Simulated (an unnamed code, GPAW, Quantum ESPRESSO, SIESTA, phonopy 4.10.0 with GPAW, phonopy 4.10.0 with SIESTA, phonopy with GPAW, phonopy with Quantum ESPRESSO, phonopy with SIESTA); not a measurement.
# KGe3 (Pm-3m): zone-centre modes from displaced atoms, part 2 of 3

Is this structure of KGe3 (Pm-3m) stable at the zone centre, and do the programs agree?

Quantum ESPRESSO 7.5; DFT LDA, scalar-relativistic, plane waves, JTH PAW pseudopotentials (first level; the others are named where they enter).

So far, highest optical zone-centre mode (no LO-TO term) (cm⁻¹): step 5 (force constants by phonopy, Quantum ESPRESSO LDA (own cell)) 228.

The structure was built from a prototype and need not be the compound's stable phase.

## Step 7: Displaced cells, GPAW LDA (own cell)

Level of this step: DFT LDA, scalar-relativistic, plane waves, GPAW PAW setups (GPAW).

forces.py reads:

```python
import os
import numpy as np
from ase.io import read, write
from gpaw import GPAW, PW, FermiDirac
from glob import glob
from ase.parallel import parprint, world

def calculator(label):
    return GPAW(mode=PW(500), xc='LDA', kpts={'size': (10, 10, 10), 'gamma': True}, occupations=FermiDirac(0.1),
                convergence={'forces': 1e-4, 'density': 1e-7}, maxiter=200, txt=label + '.txt')

forces = []
for name in sorted(glob('POSCAR-*')):
    atoms = read(name, format='vasp')
    atoms.calc = calculator(name.replace('POSCAR', 'disp'))
    forces.append(atoms.get_forces())
    parprint(name, 'energy', round(atoms.get_potential_energy(), 6), 'eV  largest force', round(float(abs(forces[-1]).max()), 5), 'eV/A', flush=True)
if world.rank == 0:
    np.save('forces.npy', np.array(forces))
```

POSCAR reads:

```
K  Ge
 1.0000000000000000
     4.3387542999999997    0.0000000000000000    0.0000000000000000
     0.0000000000000000    4.3387542999999997    0.0000000000000000
     0.0000000000000000    0.0000000000000000    4.3387542999999997
 K   Ge 
   1   3
Direct
  0.0000000000000000  0.0000000000000000  0.0000000000000000
  0.0000000000000000  0.5000000000000000  0.5000000000000000
  0.5000000000000000  0.0000000000000000  0.5000000000000000
  0.5000000000000000  0.5000000000000000  0.0000000000000000
```

displace.py reads:

```python
import phonopy
from phonopy.interface.calculator import read_crystal_structure, write_supercells_with_displacements

cell, info = read_crystal_structure('POSCAR', interface_mode='vasp')
ph = phonopy.Phonopy(cell, supercell_matrix=[1, 1, 1], primitive_matrix='P')
ph.generate_displacements(distance=0.02)
write_supercells_with_displacements('vasp', ph.supercell, ph.supercells_with_displacements)
ph.save('phonopy_disp.yaml')
print(len(ph.supercells_with_displacements), 'displaced supercells of', len(ph.supercell), 'atoms')
```

Command:

```console
$ python displace.py
$ mpirun -n 4 gpaw python forces.py
```

The program printed:

```text
POSCAR-001 energy -15.917832 eV  largest force 0.11848 eV/A
POSCAR-002 energy -15.919067 eV  largest force 0.04457 eV/A
```

Numbers from this step:

```
net force left over, by displaced cell : 0, 0 eV/Å
```

The largest force components lie between 0.045 and 0.12 eV/Å.

## Step 8: From forces to phonons, GPAW LDA (own cell)

phonons.py reads:

```python
import numpy as np
import phonopy

ph = phonopy.load('phonopy_disp.yaml', produce_fc=False, is_nac=False)
f = np.load('forces.npy')
ph.forces = f - f.mean(axis=1, keepdims=True)
ph.produce_force_constants()
ph.symmetrize_force_constants()
ph.run_qpoints([[0, 0, 0]])
print('THz', np.round(ph.qpoints.frequencies[0], 3))
ph.set_irreps([0, 0, 0], degeneracy_tolerance=0.05)
ph.show_irreps()
```

Command:

```console
$ python phonons.py
```

The program printed:

```text
THz [-3.366 -3.366 -3.366 -0.    -0.     0.     2.381  2.381  2.381  6.886
  6.886  6.886]

-------------------------------
  Irreducible representations
-------------------------------
q-point: [0. 0. 0.]
Point group: m-3m
Point group at q-point: m-3m

Original rotation matrices:

     1         2         3         4         5         6
 --------  --------  --------  --------  --------  --------
  1  0  0  -1  0  0   0 -1  0   0  1  0  -1  0  0   1  0  0
  0  1  0   0 -1  0   1  0  0  -1  0  0   0 -1  0   0  1  0
  0  0  1   0  0 -1   0  0  1   0  0 -1   0  0  1   0  0 -1

     7         8         9        10        11        12
 --------  --------  --------  --------  --------  --------
  0  1  0   0 -1  0   1  0  0  -1  0  0   0 -1  0   0  1  0
 -1  0  0   1  0  0   0 -1  0   0  1  0  -1  0  0   1  0  0
  0  0  1   0  0 -1   0  0 -1   0  0  1   0  0 -1   0  0  1

    13        14        15        16        17        18
 --------  --------  --------  --------  --------  --------
 -1  0  0   1  0  0   0  1  0   0 -1  0   0  0  1   0  0 -1
  0  1  0   0 -1  0   1  0  0  -1  0  0   1  0  0  -1  0  0
  0  0 -1   0  0  1   0  0 -1   0  0  1   0  1  0   0 -1  0

    19        20        21        22        23        24
 --------  --------  --------  --------  --------  --------
  0  0  1   0  0 -1   0  0  1   0  0 -1   0  0  1   0  0 -1
  0 -1  0   0  1  0  -1  0  0   1  0  0   0  1  0   0 -1  0
  1  0  0  -1  0  0   0 -1  0   0  1  0  -1  0  0   1  0  0

    25        26        27        28        29        30
 --------  --------  --------  --------  --------  --------
  0  0 -1   0  0  1   0  0 -1   0  0  1   0  0 -1   0  0  1
  1  0  0  -1  0  0   0 -1  0   0  1  0  -1  0  0   1  0  0
  0 -1  0   0  1  0  -1  0  0   1  0  0   0  1  0   0 -1  0

    31        32        33        34        35        36
 --------  --------  --------  --------  --------  --------
  0  0 -1   0  0  1   0  1  0   0 -1  0   1  0  0  -1  0  0
[...]
37        38        39        40        41        42
 --------  --------  --------  --------  --------  --------
[...]
43        44        45        46        47        48
 --------  --------  --------  --------  --------  --------
[...]
Transformation matrix:

 1.000  0.000  0.000
 0.000  1.000  0.000
 0.000  0.000  1.000

Rotation matrices after transformation matrix:

     E         i        C4        S4       C4^2       sgh
 --------  --------  --------  --------  --------  --------
[...]
C4        S4       C4^2       sgh       C2        sgd
 --------  --------  --------  --------  --------  --------
[...]
C4^2       sgh       C2        sgd       C3        S6
 --------  --------  --------  --------  --------  --------
[...]
C2        sgd       C3        S6        C4        S4
 --------  --------  --------  --------  --------  --------
[...]
C3        S6        C2        sgd       C3        S6
 --------  --------  --------  --------  --------  --------
[...]
C4        S4        C3        S6        C4        S4
 --------  --------  --------  --------  --------  --------
[...]
0  1  0   0 -1  0   0  0  1   0  0 -1   0  0  1   0  0 -1
  1  0  0  -1  0  0   1  0  0  -1  0  0   0 -1  0   0  1  0

    C3        S6        C2        sgd       C3        S6
 --------  --------  --------  --------  --------  --------
  0 -1  0   0  1  0  -1  0  0   1  0  0   0 -1  0   0  1  0
  0  0  1   0  0 -1   0  0  1   0  0 -1   0  0 -1   0  0  1
 -1  0  0   1  0  0   0  1  0   0 -1  0   1  0  0  -1  0  0

    C2        sgd       C3        S6        C4        S4
 --------  --------  --------  --------  --------  --------
 -1  0  0   1  0  0   0  1  0   0 -1  0   1  0  0  -1  0  0
  0  0 -1   0  0  1   0  0 -1   0  0  1   0  0 -1   0  0  1
  0 -1  0   0  1  0  -1  0  0   1  0  0   0  1  0   0 -1  0

Character table:

  1 (  -3.366): T1u
    ( 3,   0.0) ( 3, 180.0) ( 1,   0.0) ( 1, 180.0) ( 1, 180.0) ( 1,   0.0)
    ( 1,   0.0) ( 1, 180.0) ( 1, 180.0) ( 1,   0.0) ( 1, 180.0) ( 1,   0.0)
    ( 1, 180.0) ( 1,   0.0) ( 1, 180.0) ( 1,   0.0) ( 0,   0.0) ( 0,   0.0)
    ( 1, 180.0) ( 1,   0.0) ( 0,   0.0) ( 0,   0.0) ( 1,   0.0) ( 1, 180.0)
    ( 0,   0.0) ( 0,   0.0) ( 1, 180.0) ( 1,   0.0) ( 0,   0.0) ( 0,   0.0)
    ( 1,   0.0) ( 1, 180.0) ( 0,   0.0) ( 0,   0.0) ( 1,   0.0) ( 1, 180.0)
    ( 0,   0.0) ( 0,   0.0) ( 1, 180.0) ( 1,   0.0) ( 0,   0.0) ( 0,   0.0)
    ( 1, 180.0) ( 1,   0.0) ( 0,   0.0) ( 0,   0.0) ( 1,   0.0) ( 1, 180.0)

  4 (  -0.000): T1u
    ( 3,   0.0) ( 3, 180.0) ( 1,   0.0) ( 1, 180.0) ( 1, 180.0) ( 1,   0.0)
    ( 1,   0.0) ( 1, 180.0) ( 1, 180.0) ( 1,   0.0) ( 1, 180.0) ( 1,   0.0)
    ( 1, 180.0) ( 1,   0.0) ( 1, 180.0) ( 1,   0.0) ( 0,   0.0) ( 0,   0.0)
    ( 1, 180.0) ( 1,   0.0) ( 0,   0.0) ( 0,   0.0) ( 1,   0.0) ( 1, 180.0)
    ( 0,   0.0) ( 0,   0.0) ( 1, 180.0) ( 1,   0.0) ( 0,   0.0) ( 0,   0.0)
    ( 1,   0.0) ( 1, 180.0) ( 0,   0.0) ( 0,   0.0) ( 1,   0.0) ( 1, 180.0)
    ( 0,   0.0) ( 0,   0.0) ( 1, 180.0) ( 1,   0.0) ( 0,   0.0) ( 0,   0.0)
    ( 1, 180.0) ( 1,   0.0) ( 0,   0.0) ( 0,   0.0) ( 1,   0.0) ( 1, 180.0)

  7 (   2.381): T2u
[...]
10 (   6.886): T1u
    ( 3,   0.0) ( 3, 180.0) ( 1,   0.0) ( 1, 180.0) ( 1, 180.0) ( 1,   0.0)
    ( 1,   0.0) ( 1, 180.0) ( 1, 180.0) ( 1,   0.0) ( 1, 180.0) ( 1,   0.0)
    ( 1, 180.0) ( 1,   0.0) ( 1, 180.0) ( 1,   0.0) ( 0,   0.0) ( 0,   0.0)
    ( 1, 180.0) ( 1,   0.0) ( 0,   0.0) ( 0,   0.0) ( 1,   0.0) ( 1, 180.0)
    ( 0,   0.0) ( 0,   0.0) ( 1, 180.0) ( 1,   0.0) ( 0,   0.0) ( 0,   0.0)
    ( 1,   0.0) ( 1, 180.0) ( 0,   0.0) ( 0,   0.0) ( 1,   0.0) ( 1, 180.0)
    ( 0,   0.0) ( 0,   0.0) ( 1, 180.0) ( 1,   0.0) ( 0,   0.0) ( 0,   0.0)
    ( 1, 180.0) ( 1,   0.0) ( 0,   0.0) ( 0,   0.0) ( 1,   0.0) ( 1, 180.0)
```

Worked out from the results:

| Item | Value |
| --- | --- |
| highest optical zone-centre mode (no LO-TO term) | 229.7 cm⁻¹ |
| lowest optical zone-centre mode | -112.3 cm⁻¹ |

No LO-TO term; unit eigenvectors of the mass-weighted matrix. The modes at Γ (shares of kinetic energy by element, %) (negative means imaginary):

```csv
mode,frequency (cm⁻¹),symmetry,K %,Ge %
1,-112.3,T1u,5,95
2,-112.3,T1u,5,95
3,-112.3,T1u,5,95
4,0.0,T1u,15,85
5,0.0,T1u,15,85
6,0.0,T1u,15,85
7,79.4,T2u,0,100
8,79.4,T2u,0,100
9,79.4,T2u,0,100
10,229.7,T1u,79,21
11,229.7,T1u,79,21
12,229.7,T1u,79,21
```

The highest optical mode goes from 228.4 cm⁻¹ in the first level to 229.7 cm⁻¹, in a cell 1.0 % smaller.

## Step 9: The two compared: Quantum ESPRESSO LDA JTH PAW 50 (own cell) and GPAW LDA 500 (own cell)

Modes are matched by rank at each shared wavevector, so modes of unlike symmetry can be paired where their order differs.

Worked out from the results:

```
root-mean-square difference : 1.71 cm⁻¹
largest difference          : 2.09 cm⁻¹
```

Mode numbers are those of the first run; the acoustic modes at Γ are left out. Frequencies side by side, by row:

```
q (reciprocal lattice)  mode  Quantum ESPRESSO LDA JTH PAW 50 (own cell) (cm⁻¹)  GPAW LDA 500 (own cell) (cm⁻¹)
                 0 0 0     1                                             -114.4                          -112.3
                 0 0 0     2                                             -114.4                          -112.3
                 0 0 0     3                                             -114.4                          -112.3
                 0 0 0     7                                              81.11                           79.42
                 0 0 0     8                                              81.11                           79.42
                 0 0 0     9                                              81.11                           79.42
                 0 0 0    10                                              228.4                           229.7
                 0 0 0    11                                              228.4                           229.7
                 0 0 0    12                                              228.4                           229.7
```

The largest difference on the solved modes is 2.1 cm⁻¹, 0.91 % of the first level's highest frequency.

## Step 10: Forces on displaced atoms, SIESTA PBEsol SZP

Strictly confined atomic orbitals (SZP) keep the basis small; forces then carry an error of the basis and a ripple from the real-space grid.

This step: DFT PBEsol, numerical atomic orbitals (SZP), PseudoDojo norm-conserving pseudopotentials converted to PSML (SIESTA 5.4.2).

forces.py reads:

```python
import os
import numpy as np
from ase.io import read, write
from ase.units import Rydberg
from ase.calculators.siesta import Siesta
from ase.calculators.siesta.parameters import Species
from glob import glob

def calculator(label):
    return Siesta(label='siesta', directory=label, command='mpirun -n 4 siesta < PREFIX.fdf > PREFIX.out', xc='PBEsol', basis_set='SZP',
                  energy_shift=0.02 * Rydberg, mesh_cutoff=800 * Rydberg, spin='non-polarized', pseudo_path=os.path.abspath('pseudo'), symlink_pseudos=True,
                  species=[Species(symbol=e, basis_set='SZP', pseudopotential=e + '.psml') for e in ['K', 'Ge']],
                  fdf_arguments={'kgrid.MonkhorstPack': ['10 0 0 0.0', '0 10 0 0.0', '0 0 10 0.0'], 'SCF.DM.Tolerance': 1e-6, 'MaxSCFIterations': 200, 'SCF.MustConverge': True,
                                 'ElectronicTemperature': '0.1 eV', 'SCF.Mixer.Weight': 0.2, 'SCF.Mixer.History': 8, 'Diag.ParallelOverK': True,
                                 'Grid.CellSampling': ['0.5 0.5 0.0', '0.5 0.0 0.5', '0.0 0.5 0.5']})

forces = []
for name in sorted(glob('POSCAR-*')):
    atoms = read(name, format='vasp')
    atoms.calc = calculator(name.replace('POSCAR', 'disp'))
    forces.append(atoms.get_forces())
    print(name, 'energy', round(atoms.get_potential_energy(), 6), 'eV  largest force', round(float(abs(forces[-1]).max()), 5), 'eV/A', flush=True)
np.save('forces.npy', np.array(forces))
```

POSCAR reads:

```
K  Ge
 1.0000000000000000
     4.3538922000000007    0.0000000000000000    0.0000000000000000
     0.0000000000000000    4.3538922000000007    0.0000000000000000
     0.0000000000000000    0.0000000000000000    4.3538922000000007
 K   Ge 
   1   3
Direct
  0.0000000000000000  0.0000000000000000  0.0000000000000000
  0.0000000000000000  0.5000000000000000  0.5000000000000000
  0.5000000000000000  0.0000000000000000  0.5000000000000000
  0.5000000000000000  0.5000000000000000  0.0000000000000000
```

displace.py is that of step 7.

Command:

```console
$ python displace.py
$ python forces.py
```

The program printed:

```text
POSCAR-001 energy -8089.036329 eV  largest force 0.1677 eV/A
POSCAR-002 energy -8089.037485 eV  largest force 0.0629 eV/A
```

Numbers from this step:

```yaml
net_force_left_over_by_displaced_cell: 4.00e-5, 1.10e-4 eV/Å
```

The largest force components lie between 0.063 and 0.17 eV/Å.

## Step 11: Force constants by phonopy, SIESTA PBEsol SZP

phonons.py is that of step 8.

Command:

```console
$ python phonons.py
```

The program printed:

```text
THz [-0.    -0.     0.     0.859  0.859  0.859  3.677  3.677  3.677  8.261
  8.261  8.261]

-------------------------------
  Irreducible representations
-------------------------------
q-point: [0. 0. 0.]
Point group: m-3m
Point group at q-point: m-3m

Original rotation matrices:

     1         2         3         4         5         6
 --------  --------  --------  --------  --------  --------
  1  0  0  -1  0  0   0 -1  0   0  1  0  -1  0  0   1  0  0
  0  1  0   0 -1  0   1  0  0  -1  0  0   0 -1  0   0  1  0
  0  0  1   0  0 -1   0  0  1   0  0 -1   0  0  1   0  0 -1

     7         8         9        10        11        12
 --------  --------  --------  --------  --------  --------
[...]
13        14        15        16        17        18
 --------  --------  --------  --------  --------  --------
[...]
37        38        39        40        41        42
[...]
43        44        45        46        47        48
[...]
Transformation matrix:

 1.000  0.000  0.000
 0.000  1.000  0.000
 0.000  0.000  1.000
[...]
C4^2       sgh       C2        sgd       C3        S6
[...]
C2        sgd       C3        S6        C4        S4
[...]
C3        S6        C2        sgd       C3        S6
[...]
C4        S4        C3        S6        C4        S4
[...]
C3        S6        C2        sgd       C3        S6
 --------  --------  --------  --------  --------  --------
[...]
C2        sgd       C3        S6        C4        S4
 --------  --------  --------  --------  --------  --------
[...]
0  0 -1   0  0  1   0  0 -1   0  0  1   0  0 -1   0  0  1
  0 -1  0   0  1  0  -1  0  0   1  0  0   0  1  0   0 -1  0

Character table:

  1 (  -0.000): T1u
    ( 3,   0.0) ( 3, 180.0) ( 1,   0.0) ( 1, 180.0) ( 1, 180.0) ( 1,   0.0)
    ( 1,   0.0) ( 1, 180.0) ( 1, 180.0) ( 1,   0.0) ( 1, 180.0) ( 1,   0.0)
    ( 1, 180.0) ( 1,   0.0) ( 1, 180.0) ( 1,   0.0) ( 0,   0.0) ( 0,   0.0)
[...]
4 (   0.859): T1u
[...]
7 (   3.677): T2u
[...]
10 (   8.261): T1u
[...]
( 0,   0.0) ( 0,   0.0) ( 1, 180.0) ( 1,   0.0) ( 0,   0.0) ( 0,   0.0)
    ( 1, 180.0) ( 1,   0.0) ( 0,   0.0) ( 0,   0.0) ( 1,   0.0) ( 1, 180.0)
```

Worked out from the results:

```yaml
highest_optical_zone_centre_mode_no_lo_to_term: 275.6 cm⁻¹
lowest_optical_zone_centre_mode: 28.67 cm⁻¹
```

No LO-TO term; unit eigenvectors of the mass-weighted matrix. Modes at Γ, with each element's share of the kinetic energy:

```
mode  frequency (cm⁻¹)  symmetry  K %  Ge %
   1               0.0       T1u   15    85
   2               0.0       T1u   15    85
   3               0.0       T1u   15    85
   4              28.7       T1u    8    92
   5              28.7       T1u    8    92
   6              28.7       T1u    8    92
   7             122.7       T2u    0   100
   8             122.7       T2u    0   100
   9             122.7       T2u    0   100
  10             275.6       T1u   77    23
  11             275.6       T1u   77    23
  12             275.6       T1u   77    23
```

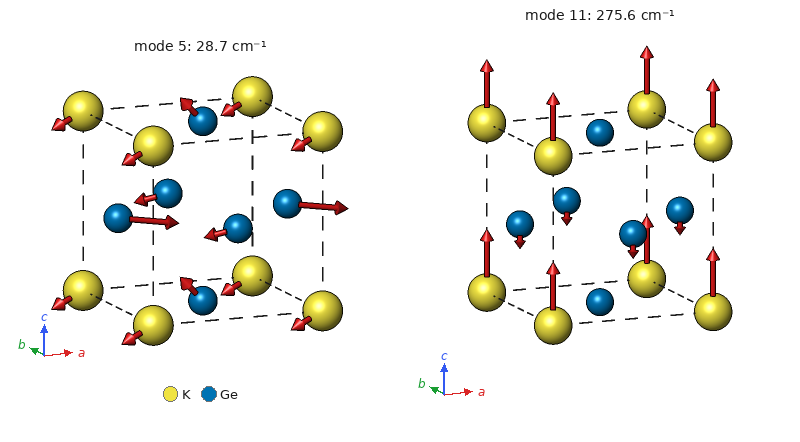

Displacement patterns of modes 5 and 11 at Γ; arrows are exaggerated. Some periodic images of atoms are drawn too.

The highest optical mode goes from 228 cm⁻¹ in the first level to 276 cm⁻¹ in the same cell, which was relaxed with LDA and not with PBEsol. The imaginary modes of the first level are gone.

## Step 12: Side by side: Quantum ESPRESSO LDA JTH PAW 50 (own cell) and SIESTA PBEsol SZP

Numbers from this step:

* root-mean-square difference: 90.2 cm⁻¹
* largest difference: 143.0 cm⁻¹

(Part 2 of 3 ends here.)

[Host names and launcher messages were left out of these logs when they were recorded.]

[Logs are printed without paths, hosts, clocks, repeated set-up lines and the standing remarks that a program may print on its own settings, such as how far it seeks lower states.]

[Hosts, paths, dates, database ids (printed as entryN), source tags and the programs' standing remarks are cut or masked in the printed files.]
